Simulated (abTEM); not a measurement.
# Rocking curve of the 100 reflection of BP

BP (space group P6₃mc, No. 186), with a = 3.207 Å and c = 5.300 Å. A beam of 300 keV electrons is tilted in steps through the Bragg condition of 100 (1.0 on the axis, a tilt of 3.54 mrad), in a multislice simulation (abTEM) with the atoms at rest. It is also turned 55 mrad off the zone axis [001], so that at the Bragg condition 91 % or more of the intensity stays in the row of reflections through the direct beam and 100.

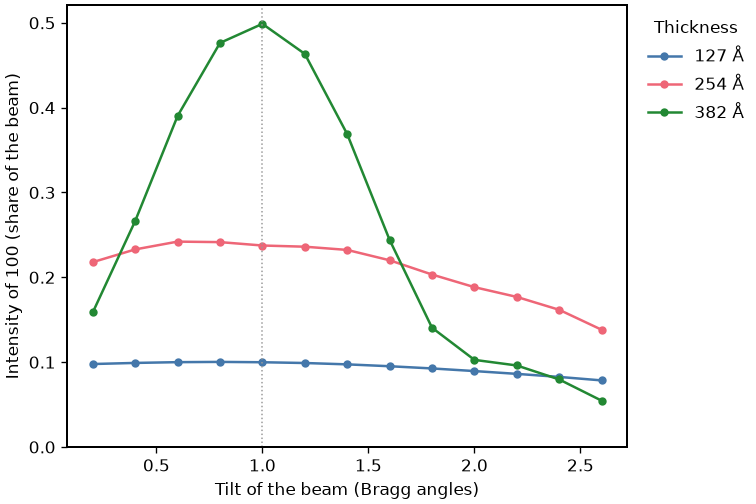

Behind 127 Å the curve is a single broad hump of 10 %. Behind 382 Å the highest value shown is 50 %, at the Bragg condition. The potential includes the change by bonding. With free atoms alone the curve for 382 Å would differ by up to 10 % of its highest value; such differences let electron diffraction measure bonding. This is not the usual form of BP, which has the space group F4̄3m.

Run time: 37 s on 1 thread of Arm Neoverse N1, shared host (abTEM, rocking curves, BP).
